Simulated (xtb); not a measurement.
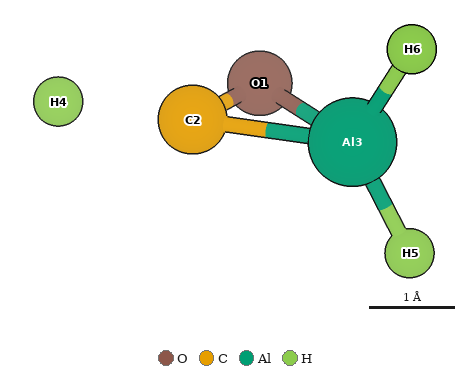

Fig. 1: The input geometry (ball-and-stick view, seen at a tilt; atoms are numbered from 1 in the order of the input). Sticks mark near contacts.

## Geometry relaxation of CH3AlO (part 1 of 3)

System: CH3AlO.
Method: GFN2-xTB (xtb 6.7.1).

**What the program printed**
```
* xtb version 6.7.1
   ID    Z sym.   atoms
    1    8 O      1
    2    6 C      2
    3   13 Al     3
    4    1 H      4-6

           -------------------------------------------------
          |                Calculation Setup                |
           -------------------------------------------------

          program call               : xtb struc.xyz --molden --json --chrg 0 --opt tight --gfn 2
          coordinate file            : struc.xyz
          omp threads                :                     1

molecular fragmentation (1/2 indicates fragments):
111211
# atoms in fragment 1/2:     5     1
 fragment masses (1/2) :       57.01        1.01
CMA distance (Bohr)    :   5.389
constraining FC (au)   :  0.0500

           -------------------------------------------------
          |                 G F N 2 - x T B                 |
           -------------------------------------------------

      * Hamiltonian:
        H0-scaling (s, p, d)           1.850000    2.230000    2.230000
        zeta-weighting                 0.500000
      * Dispersion:
        s8                             2.700000
        a1                             0.520000
        a2                             5.000000
        s9                             5.000000
      * Repulsion:
        kExp                           1.500000    1.000000
        rExp                           1.000000
      * Coulomb:
        alpha                          2.000000
        third order                    shell-resolved
        anisotropic                    true
        a3                             3.000000
        a5                             4.000000
        cn-shift                       1.200000
        cn-exp                         4.000000
        max-rad                        5.000000

          ...................................................
          :                      SETUP                      :
          :.................................................:
          :  # basis functions                  21          :
          :  # atomic orbitals                  20          :
          :  # shells                           10          :
          :  # electrons                        16          :
          :  max. iterations                   250          :
          :  Hamiltonian                  GFN2-xTB          :
          :  restarted?                      false          :
          :  GBSA solvation                  false          :
          :  PC potential                    false          :
          :  electronic temp.          300.0000000     K    :
          :  accuracy                    1.0000000          :
          :  -> integral cutoff          0.2500000E+02      :
          :  -> integral neglect         0.1000000E-07      :
          :  -> SCF convergence          0.1000000E-05 Eh   :
          :  -> wf. convergence          0.1000000E-03 e    :
          :  Broyden damping             0.4000000          :
          :  net charge                          0          :
          :  unpaired electrons                  0          :
          ...................................................

 iter      E             dE          RMSdq      gap      omega  full diag
   1     -8.6002673 -0.860027E+01  0.177E+01    2.73       0.0  T
   2     -8.6883063 -0.880390E-01  0.110E+01    1.63       1.0  T
   3     -8.7013773 -0.130710E-01  0.778E+00    2.23       1.0  T
   4     -8.7417444 -0.403671E-01  0.230E+00    1.71       1.0  T
   5     -8.7500778 -0.833333E-02  0.980E-01    1.85       1.0  T
   6     -8.7498007  0.277051E-03  0.478E-01    1.79       1.0  T
   7     -8.7504316 -0.630898E-03  0.120E-01    1.82       1.0  T
   8     -8.7504375 -0.589987E-05  0.659E-02    1.83       1.0  T
   9     -8.7504402 -0.268098E-05  0.103E-02    1.83       4.0  T
  10     -8.7504403 -0.814747E-07  0.556E-03    1.83       7.3  T
  11     -8.7504403 -0.523455E-08  0.121E-03    1.83      33.8  T
  12     -8.7504403 -0.160980E-08  0.211E-04    1.83     193.9  T
  13     -8.7504403 -0.537845E-10  0.887E-05    1.83     460.4  T

   *** convergence criteria satisfied after 13 iterations ***

         #    Occupation            Energy/Eh            Energy/eV
      -------------------------------------------------------------
         1        2.0000           -0.7469809             -20.3264
         2        2.0000           -0.6307333             -17.1631
         3        2.0000           -0.5889827             -16.0270
         4        2.0000           -0.5674771             -15.4418
         5        2.0000           -0.5102130             -13.8836
         6        2.0000           -0.4862326             -13.2311
         7        2.0000           -0.4240699             -11.5395
         8        2.0000           -0.3993453             -10.8667 (HOMO)
         9                         -0.3320523              -9.0356 (LUMO)
        10                         -0.2583971              -7.0313
        11                         -0.2189966              -5.9592
        12                         -0.1878849              -5.1126
        13                         -0.1732945              -4.7156
       ...                                ...                  ...
        20                          0.9352935              25.4506
      -------------------------------------------------------------
                  HL-Gap            0.0672930 Eh            1.8311 eV
             Fermi-level           -0.3656988 Eh           -9.9512 eV

 SCC (total)                   0 d,  0 h,  0 min,  0.003 sec
 SCC setup                      ...        0 min,  0.000 sec (  2.550%)
 Dispersion                     ...        0 min,  0.000 sec (  0.717%)
 classical contributions        ...        0 min,  0.000 sec (  0.405%)
 integral evaluation            ...        0 min,  0.000 sec ( 14.789%)
 iterations                     ...        0 min,  0.001 sec ( 55.758%)
 molecular gradient             ...        0 min,  0.001 sec ( 23.511%)
 printout                       ...        0 min,  0.000 sec (  2.015%)

         :::::::::::::::::::::::::::::::::::::::::::::::::::::
         ::                     SUMMARY                     ::
         :::::::::::::::::::::::::::::::::::::::::::::::::::::
         :: total energy              -8.700748580399 Eh    ::
         :: gradient norm              0.094219971377 Eh/a0 ::
         :: HOMO-LUMO gap              1.831135229944 eV    ::
         ::.................................................::
         :: SCC energy                -8.750440079400 Eh    ::
         :: -> isotropic ES            0.036305990621 Eh    ::
         :: -> anisotropic ES          0.002060134453 Eh    ::
         :: -> anisotropic XC         -0.000149522885 Eh    ::
         :: -> dispersion             -0.002567344263 Eh    ::
         :: repulsion energy           0.049691499001 Eh    ::
         :: add. restraining           0.000000000000 Eh    ::
         :: total charge               0.000000000000 e     ::
         :::::::::::::::::::::::::::::::::::::::::::::::::::::

      -----------------------------------------------------------
     |                   =====================                   |
     |                        A N C O P T                        |
     |                   =====================                   |
     |               Approximate Normal Coordinate               |
     |                Rational Function Optimizer                |
      -----------------------------------------------------------
      -----------------------------------------------------------
     |                   =====================                   |
     |                        A N C O P T                        |
     |                   =====================                   |
     |               Approximate Normal Coordinate               |
     |                Rational Function Optimizer                |
      -----------------------------------------------------------

          ...................................................
          :                      SETUP                      :
          :.................................................:
          :   optimization level             tight          :
          :   max. optcycles                   200          :
          :   ANC micro-cycles                  20          :
          :   degrees of freedom                12          :
          :.................................................:
          :   RF solver                   davidson          :
          :   write xtbopt.log                true          :
          :   linear?                        false          :
          :   energy convergence         0.1000000E-05 Eh   :
          :   grad. convergence          0.8000000E-03 Eh/α :
          :   maxmium RF displ.          1.0000000          :
          :   Hlow (freq-cutoff)         0.1000000E-01      :
          :   Hmax (freq-cutoff)         5.0000000          :
          :   S6 in model hess.         20.0000000          :
          ...................................................

generating ANC from exact Hessian ...
Using Lindh-Hessian (1995)
 Shifting diagonal of input Hessian by    9.7983908378174583E-003
 Lowest  eigenvalues of input Hessian
    0.000000    0.000000    0.000000    0.000000    0.000000    0.000000
    0.010000    0.015592    0.021819    0.025928    0.028600    0.031642
    0.069217    0.208022    0.441597    0.488545    0.730679    1.677199
 Highest eigenvalues
    0.069217    0.208022    0.441597    0.488545    0.730679    1.677199

........................................................................
.............................. CYCLE    1 ..............................
........................................................................

 iter      E             dE          RMSdq      gap      omega  full diag
   1     -8.7504403 -0.875044E+01  0.113E-05    1.83       0.0  T
   2     -8.7504403 -0.182965E-12  0.547E-06    1.83    7464.8  T
   3     -8.7504403 -0.888178E-13  0.472E-06    1.83    8641.3  T
     SCC iter.                  ...        0 min,  0.000 sec
     gradient                   ...        0 min,  0.001 sec
 * total energy  :    -8.7007486 Eh     change       -0.4069634E-11 Eh
   gradient norm :     0.0942198 Eh/α   predicted     0.0000000E+00 (-100.00%)
   displ. norm   :     0.5980386 α      lambda       -0.4722749E-01
   maximum displ.:     0.5572968 α      in ANC's #7, #4, #8, ...

........................................................................
.............................. CYCLE    2 ..............................
........................................................................

 iter      E             dE          RMSdq      gap      omega  full diag
   1     -8.7982000 -0.879820E+01  0.160E+00    1.95       0.0  T
   2     -8.7991359 -0.935934E-03  0.102E+00    2.03       1.0  T
   3     -8.7990854  0.505535E-04  0.416E-01    2.02       1.0  T
   4     -8.7992677 -0.182279E-03  0.262E-01    2.05       1.0  T
   5     -8.7993126 -0.448924E-04  0.807E-02    2.03       1.0  T
   6     -8.7993111  0.143954E-05  0.638E-02    2.03       1.0  T
   7     -8.7993135 -0.235063E-05  0.806E-03    2.03       5.1  T
   8     -8.7993135 -0.187748E-07  0.205E-03    2.03      19.9  T
   9     -8.7993135 -0.319305E-08  0.404E-04    2.03     101.2  T
  10     -8.7993135 -0.299227E-10  0.170E-04    2.03     239.7  T
     SCC iter.                  ...        0 min,  0.001 sec
     gradient                   ...        0 min,  0.001 sec
 * total energy  :    -8.7448379 Eh     change       -0.4408929E-01 Eh
   gradient norm :     0.0695591 Eh/α   predicted    -0.3205920E-01 ( -27.29%)
   displ. norm   :     0.7918625 α      lambda       -0.4726531E-01
   maximum displ.:     0.7355492 α      in ANC's #7, #4, #8, ...

........................................................................
.............................. CYCLE    3 ..............................
........................................................................

 iter      E             dE          RMSdq      gap      omega  full diag
   1     -8.8381382 -0.883814E+01  0.213E+00    1.64       0.0  T
   2     -8.8385661 -0.427984E-03  0.125E+00    1.66       1.0  T
   3     -8.8384508  0.115330E-03  0.619E-01    1.63       1.0  T
   4     -8.8387012 -0.250407E-03  0.149E-01    1.65       1.0  T
   5     -8.8387166 -0.154245E-04  0.599E-02    1.64       1.0  T
   6     -8.8387177 -0.105834E-05  0.160E-02    1.64       2.6  T
   7     -8.8387178 -0.473159E-07  0.662E-03    1.64       6.2  T
   8     -8.8387178 -0.318152E-08  0.191E-03    1.64      21.4  T
   9     -8.8387178 -0.344056E-08  0.282E-04    1.64     144.9  T
  10     -8.8387178 -0.857945E-10  0.250E-04    1.64     163.2  T
     SCC iter.                  ...        0 min,  0.001 sec
     gradient                   ...        0 min,  0.001 sec
 * total energy  :    -8.6328233 Eh     change        0.1120146E+00 Eh
   gradient norm :     0.8239959 Eh/α   predicted    -0.3845144E-01 (-134.33%)
   displ. norm   :     0.4809617 α      lambda       -0.3857050E+00
   maximum displ.:     0.4015224 α      in ANC's #7, #9, #8, ...

........................................................................
.............................. CYCLE    4 ..............................
........................................................................
```

The xtb run behind this (6 atoms in its input) took 0.05 s (wall time) on one thread of Intel Xeon Platinum 8488C (Sapphire Rapids). Command: `xtb struc.xyz --molden --json --chrg 0 --opt tight --gfn 2 | tee out.txt`. The host was shared with other jobs, which can slow a run.
